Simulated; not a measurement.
**Run report: Ti, single-point calculation**

- system: Ti (slab, 6 atoms in the cell)
- method: DFT, PBEsol, plane waves, PAW, no spin polarisation

Figures and captions count atoms from 1; the log counts them from 0 in places.

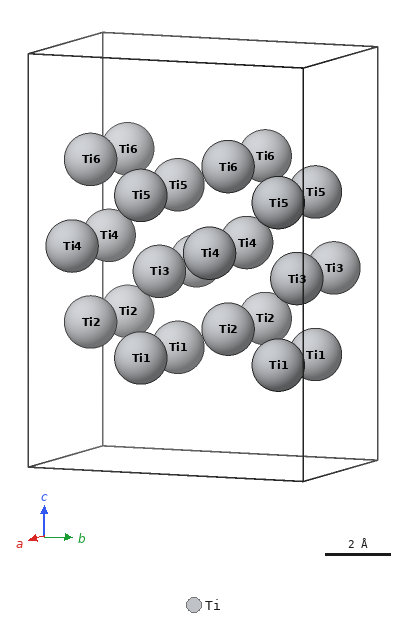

Fig. 1: The structure (spheres-only view of the 2 × 2 repeat of the cell, with the vacuum cut short, seen slightly off an axis; atoms are numbered from 1 in the order of the input).

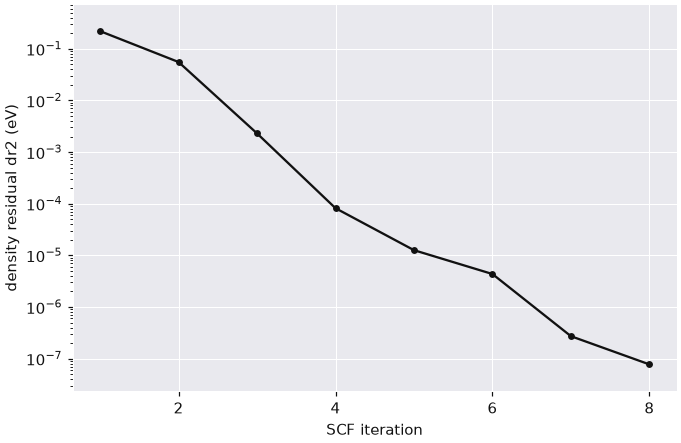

Fig. 2: Convergence of the self-consistent field: density residual dr2 against the SCF iteration. The residual falls at every step.

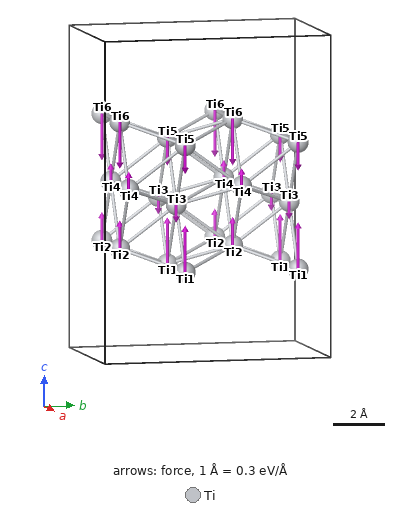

Fig. 3: Forces on the atoms as pink arrows (ball-and-stick view of the 2 × 2 repeat of the cell, with the vacuum cut short, seen slightly off an axis; atoms are numbered from 1 in the order of the input). The largest act on Ti1, Ti6 (0.56 eV/Å); Ti2, Ti5 (0.34 eV/Å); Ti3, Ti4 (0.22 eV/Å). The geometry is not a stationary point of this energy.

The input and output of the run follow.

Input
```yaml
crystal:
  lattice:
    - [2.9357957037, 0.0, 0.0]
    - [0.0, 4.6399393917, 0.0]
    - [0.0, 0.0, 21.9324]
  atoms:
    - { symbol: Ti, position: [0.75, 0.75, 0.3647562842] }
    - { symbol: Ti, position: [0.25, 0.25, 0.4033973461] }
    - { symbol: Ti, position: [0.25, 0.75, 0.480679469] }
    - { symbol: Ti, position: [0.75, 0.25, 0.519320531] }
    - { symbol: Ti, position: [0.75, 0.75, 0.5966026539] }
    - { symbol: Ti, position: [0.25, 0.25, 0.6352437158] }
kpoints:
  mp_grid: { grid: [16, 10, 1] }
scf:
  occupations: { method: fermi_dirac, width: 0.08 }
hamiltonian:
  xc: pbesol
  pseudopotentials: { kind: paw }
output:
  forces: true
  stress: true
  eigenvalues: true
  populations: true
efield:
  axis: 3
  amplitude: 0
  dipole_correction: true
```

Command:
```bash
dft run input.yaml --threads 2 --pin off --max-ram 4096MiB --backend cpu --events-out ev --progress --plain --runs-dir out
```

Output
```
Engine: dft, aarch64-unknown-linux-gnu
Pseudopotentials: kind: paw
Pseudopotential: Ti, paw, valence charge 12, recommended cutoff 420 eV (normal), Ti.paw
Functional definition: PBEsol
  exchange = pbesol_x
  correlation = pbesol_c
Crystal: 6 atoms, lattice volume = 298.761 Å³
Basis set: ecut = 420 eV, 5807 PW (Γ), exchange–correlation on 40×64×300 points (8 copies of the dense FFT grid, shifted against one another)
Bands: 44, of which v1, the nominal top of the filled ones, is band 36 counted from 1 (35 counted from 0)
Symmetry: 4 space group operations
k-points: 54 of 160
Non-local potential: Ti, projectors of the file, l = 0: 3, l = 1: 2, l = 2: 3, l = 3: 1
PAW form: soft (Blöchl's): semilocal exchange-correlation on the pseudo side does not see the compensation charge
PAW frozen core: Ti, regenerated for the run's functional, and the local potential with it (the file was generated under x = pbe(κ = 0.804, μ = 0.2195149727645171), c = pbe(β = 0.06672455060314922))
PAW one-centre angular grid: Ti, 590 points (default); XC on 64 Gauss nodes
Initial density: superposition of atomic densities (neutral atoms: chi_scale 0, normalization atom), corrected by the library's trained network
Initial wavefunctions: pseudopotential atomic-orbital guess
Functional: x = pbesol(κ = 0.804, μ = 0.12345679012345678), c = pbesol(β = 0.046)
SCF iter   1: F=—  HF=-14839.608654 eV  |F-HF|=—  |Δ(HF+E_count)|=         —  Δρ=6.59e-3  dr2=2.20e-1  ethr=1.77e-3  p=0.000 e·Å  D=5.05e-14 V/Å  ΔV_dip=-0.00 eV  dr2_dipole=4.39e-8  V_vac-E_F(+/−)=3.80/3.80 eV  ⟨swp⟩=9.4  Hψ=11216  notcnv=0
efield: sawtooth ramp at fractional position 0.9500 (placed from the atoms, in the widest stretch of the axis that holds none; the zero of the levels goes with the place), width 0.1000; the density the first Hamiltonian is built on has a dipole p = 0.000 e·Å; the dipole correction subtracts the counter field D = 5.05e-14 V/Å, which shifts the + side's vacuum level by -0.00 eV against the − side's; the planar-averaged density in the ramp window peaks in size at 7.6e-5 e/Å³
preconditioner: auto → LDOS  [metal: Δε(μ)=0.006 eV  Ē_g=2.122 eV  σ=0.080 eV  W_gap=0.02  n_scr=38 (ndim 8)  ℏωp=10.5 eV  f_vac=0.558  D(μ)=10.63/eV (n_scr^D=68)  β→1.0]
SCF iter   2: F=—  HF=-14839.606332 eV  |F-HF|=—  |Δ(HF+E_count)|=   2.32e-3  Δρ=3.64e-3  dr2=5.55e-2  ethr=3.05e-4  p=0.000 e·Å  D=4.35e-7 V/Å  ΔV_dip=-0.00 eV  dr2_dipole=3.56e-8  V_vac-E_F(+/−)=3.87/3.87 eV  ⟨swp⟩=2.9  Hψ=4212  notcnv=0
SCF iter   3: F=—  HF=-14839.600008 eV  |F-HF|=—  |Δ(HF+E_count)|=   6.32e-3  Δρ=6.44e-4  dr2=2.30e-3  ethr=7.71e-5  p=-0.000 e·Å  D=-1.01e-7 V/Å  ΔV_dip=0.00 eV  dr2_dipole=8.13e-9  V_vac-E_F(+/−)=3.86/3.86 eV  ⟨swp⟩=2.1  Hψ=3414  notcnv=0
SCF iter   4: F=—  HF=-14839.600032 eV  |F-HF|=—  |Δ(HF+E_count)|=   2.37e-5  Δρ=1.24e-4  dr2=8.19e-5  ethr=3.19e-6  p=-0.000 e·Å  D=-1.10e-7 V/Å  ΔV_dip=0.00 eV  dr2_dipole=1.07e-11  V_vac-E_F(+/−)=3.87/3.87 eV  ⟨swp⟩=2.2  Hψ=3171  notcnv=0
SCF iter   5: F=—  HF=-14839.599980 eV  |F-HF|=—  |Δ(HF+E_count)|=   5.18e-5  Δρ=3.69e-5  dr2=1.26e-5  ethr=1.14e-7  p=-0.000 e·Å  D=-2.66e-7 V/Å  ΔV_dip=0.00 eV  dr2_dipole=8.60e-11  V_vac-E_F(+/−)=3.86/3.86 eV  ⟨swp⟩=2.6  Hψ=3312  notcnv=0
SCF iter   6: F=—  HF=-14839.599983 eV  |F-HF|=—  |Δ(HF+E_count)|=   2.83e-6  Δρ=2.92e-5  dr2=4.35e-6  ethr=1.75e-8  p=-0.000 e·Å  D=-1.67e-7 V/Å  ΔV_dip=0.00 eV  dr2_dipole=2.14e-12  V_vac-E_F(+/−)=3.86/3.86 eV  ⟨swp⟩=2.5  Hψ=3772  notcnv=0
SCF iter   7: F=—  HF=-14839.599983 eV  |F-HF|=—  |Δ(HF+E_count)|=   3.65e-7  Δρ=6.36e-6  dr2=2.72e-7  ethr=6.04e-9  p=-0.000 e·Å  D=-1.16e-7 V/Å  ΔV_dip=0.00 eV  dr2_dipole=3.15e-13  V_vac-E_F(+/−)=3.86/3.86 eV  ⟨swp⟩=2.1  Hψ=2961  notcnv=0
SCF iter   8: F=-14839.599983 eV  HF=-14839.599983 eV  |F-HF|=2.54e-8  |Δ(HF+E_count)|=   1.20e-7  Δρ=3.94e-6  dr2=7.73e-8  ethr=1.39e-10  p=-0.000 e·Å  D=-5.65e-8 V/Å  ΔV_dip=0.00 eV  dr2_dipole=2.62e-13  V_vac-E_F(+/−)=3.86/3.86 eV  ⟨swp⟩=8.0  Hψ=9383  notcnv=0
SCF 1 converged in 8 iterations: F = -14839.599983 eV  dr2 = 7.73e-8
  greatest PAW one-centre occupation: 0.999 electrons in one spin orbital (limit 2), on the Ti atom at site 3 (counted from 0), in its partial waves of l = 0
SCF converged after 8 iterations
Free energy (F): -14839.599983 eV
Harris-Foulkes:  -14839.599983 eV  (|F-HF|=2.54e-8)
Internal energy: -14839.369562 eV  (E = F + TS)
E sigma→0 (E₀):  -14839.484772 eV
Entropy (-TS):   -0.230421 eV (-38.403 meV/atom)
Fermi energy:    2.243395 eV
Dipole field:    D = 0.000001 V/Å  (p = 0.000001 e·Å, saw-weighted, corrected)
Work function:   Φ+ = 3.8571 eV   Φ− = 3.8571 eV
Levels:          The Fermi level and band energies are counted from a zero that moves with the ramp; work functions are not
--- Per-component energies (eV) ---
  E_band       = -1740.710352
  E_kinetic    = 1625.652859
  E_local      = -59859.376994  (includes V_loc(G=0)·N_el)
  E_nonlocal   = 60.096747
  E_hartree    = 29088.949320
  E_xc         = -574.034035
  E_vxc        = -720.806907  (∫ρ·V_xc dr)
  E_paw        = -6135.661572  (= ΣΔE_a)
  E_vpaw       = -1024.173159  (= ΣTr[D̂ρ^β])
  E_aug_tail   = 0.000653  (compensation charges beyond the density's cutoff)
  E_efield     = 0.000000  (sawtooth field / dipole correction)
  E_vefield    = 0.000000  (∫n·V_field dr)
  E_ewald      = 20954.167155
  E_core_change = 0.836306  (= ΣΔE_core)
  E_smearing   = -0.230421  (= −TS)
  E_closure    = 0.000000  (closes the sum)
  Σ components = -14839.599983   (vs F -14839.599983, Δ=0.00e0)
--- Forces (eV/Å), atoms counted from 1 ---
  atom   1  Ti     0.00000000     0.00000000     0.56313079
  atom   2  Ti     0.00000000    -0.00000000     0.34215449
  atom   3  Ti     0.00000000     0.00000000    -0.21583932
  atom   4  Ti    -0.00000000    -0.00000000     0.21583973
  atom   5  Ti    -0.00000000     0.00000000    -0.34215536
  atom   6  Ti    -0.00000000     0.00000000    -0.56313071
  max |Σ_I F_I| component: 3.80e-7 eV/Å
--- Stress (GPa, compression-positive) ---
       -3.276858       0.000000       0.000000
        0.000000      -3.158096       0.000000
        0.000000       0.000000      -2.470925
  P = ⅓ Tr σ = -2.9686 GPa (-29.686 kbar)
--- Band table (eV; the first three rows and the last of 54) ---
  k-point 0: bands = ["-54.5290", "-54.5267", "-54.3543", "-54.2530", "-54.2463", "-54.2376", "-31.0923", "-31.0832", "-31.0780", "-31.0100", "-30.8977", "-30.7704", "-30.6673", "-30.6465", "-30.6316", "-30.5476", "-30.5395", "-30.5177", "-30.4611", "-30.4533", "-30.4443", "-30.4388", "-30.3884", "-30.3743", "-3.4355", "-2.1446", "-0.7586", "-0.0462", "0.2541", "0.5925", "0.7040", "1.6560", "1.6659", "1.7042", "2.2357", "2.4460", "2.6657", "2.8113", "2.9460", "3.1722", "3.2309", "3.2348", "3.2903", "3.2994"]
  k-point 1: bands = ["-54.5280", "-54.5259", "-54.3519", "-54.2533", "-54.2492", "-54.2387", "-31.1008", "-31.0907", "-31.0581", "-30.9952", "-30.9050", "-30.7517", "-30.6892", "-30.6433", "-30.6289", "-30.5425", "-30.5283", "-30.5156", "-30.4803", "-30.4642", "-30.4463", "-30.4231", "-30.4030", "-30.3775", "-3.3532", "-2.0747", "-0.7354", "-0.0791", "0.2698", "0.5145", "0.8082", "1.5413", "1.6120", "1.7213", "2.2961", "2.4561", "2.6799", "2.8590", "3.0047", "3.0082", "3.1830", "3.2074", "3.2331", "3.2723"]
  k-point 2: bands = ["-54.5256", "-54.5239", "-54.3449", "-54.2575", "-54.2539", "-54.2415", "-31.1109", "-31.1034", "-31.0140", "-30.9620", "-30.9156", "-30.7347", "-30.7111", "-30.6341", "-30.6214", "-30.5304", "-30.5193", "-30.5127", "-30.5104", "-30.4729", "-30.4510", "-30.4426", "-30.4147", "-30.3866", "-3.1111", "-1.8698", "-0.6648", "-0.2177", "0.2901", "0.3776", "0.9970", "1.3543", "1.5108", "1.7681", "2.3896", "2.4682", "2.6849", "2.7096", "2.9433", "2.9993", "3.0801", "3.1022", "3.2110", "3.2945"]
  k-point 53: bands = ["-54.4806", "-54.4806", "-54.2594", "-54.2594", "-54.2233", "-54.2233", "-31.0561", "-31.0561", "-31.0373", "-31.0373", "-30.9928", "-30.9928", "-30.9211", "-30.9211", "-30.6703", "-30.6703", "-30.5831", "-30.5831", "-30.5555", "-30.5555", "-30.4899", "-30.4899", "-30.4776", "-30.4776", "-0.0822", "-0.0822", "0.0708", "0.0708", "0.6215", "0.6215", "1.4430", "1.4430", "1.5913", "1.5913", "1.8851", "1.8851", "2.5932", "2.5932", "2.8304", "2.8304", "3.2661", "3.2661", "3.5571", "3.5571"]
--- Löwdin populations: 6 sites ---
  site symbol       q [e]
     0     Ti     11.8755
     1     Ti     11.8742
     2     Ti     11.8492
     3     Ti     11.8492
     4     Ti     11.8742
     5     Ti     11.8755
  spilling = 0.011141 (of n_electrons = 72.000000)
```

Summary

| quantity | value |
| --- | --- |
| outcome | converged |
| electrons treated | 72 |
| free energy | −14839.6000 eV |
| Fermi energy | 2.243 eV |
| largest force (length of the vector) | 0.563 eV/Å |
| hardware | 2 threads of Arm Neoverse V1, 24 GiB of memory available, shared host |
| wall time | 44 s (CPU time 88 s) |
| peak memory | 0.77 GiB |

Settings chosen away from the usual ones: kpoints.mp_grid.grid = [16, 10, 1], hamiltonian.xc = "pbesol".
